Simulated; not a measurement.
Consider ZrS2 (1T sheet).

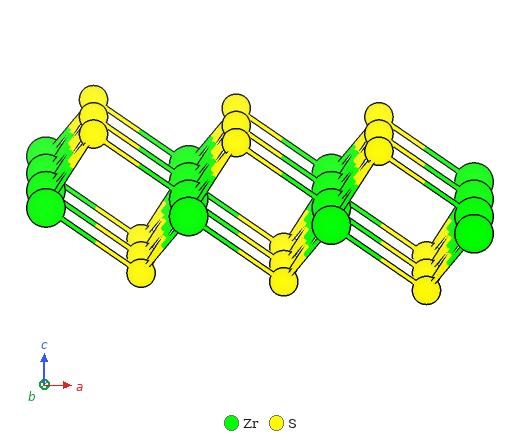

The structure (zirconium green, sulfur yellow). 3×3×1 cells are drawn. Some periodic images of atoms are drawn too.

The cell holds 3 atoms: 1 Zr and 2 S. Its edges and angles: a = 3.635 Å, b = 3.635 Å, c = 29.617 Å, α = 90.0°, β = 90.0°, γ = 120.0°. Vacuum lies along c.

```xyz
3
Lattice="0.0000 2.5701 2.5701 2.5701 -2.5701 0.0000 17.0995 17.0995 -17.0995" Properties=species:S:1:pos:R:3
Zr    5.4584    5.4584   -5.4584
S     8.0074    5.4373   -5.4373
S     5.4796    5.4796   -2.9095
```

The structure was relaxed with PBEsol. The structure was generated from a model, not taken from a measurement. The runs that relaxed it are not among those shown. The program's search for lower electronic states was switched off, so nothing shows that the state found is the lowest. PAW set soft_2, made with PBE.

A constrained-RPA run (non-magnetic PBEsol; Zr t2g, bands c1 to c3, 6×6×1 mesh, medium accuracy) builds 3 functions on bands 2.7 eV wide, with 0.0 electrons in the window. The bare on-site interaction is 9.1 eV and the bare J 0.31 eV.

Q: Estimate U, U′ and J.

On the Zr t2g shell, U = 2.33 eV (26 % of the bare value), U′ = 1.87 eV, J = 0.22 eV.

The parent state is non-magnetic and the interaction static (zero frequency); U depends on the window and the orbitals, so it belongs to this model alone.

The run (SCF and constrained RPA, PBEsol, ZrS2, 3 atoms, k-mesh 6×6×1, cutoff 420 eV, screening k-mesh 6×6×1) took 79 s on 4 threads of Arm Neoverse V2, shared host.

[Paths, hosts, dates, memory and timing lines, banners, echoed tables and standing remarks are left out of the program output.]

[Logs are printed without paths, hosts, clocks, repeated set-up lines and the standing remarks that a program may print on its own settings, such as how far it seeks lower states.]

[Runs of the session that timed out or met a known fault of the program may be left out.]

[Hosts, paths, dates, database ids (printed as entryN), source tags and the programs' standing remarks are cut or masked in the printed files.]
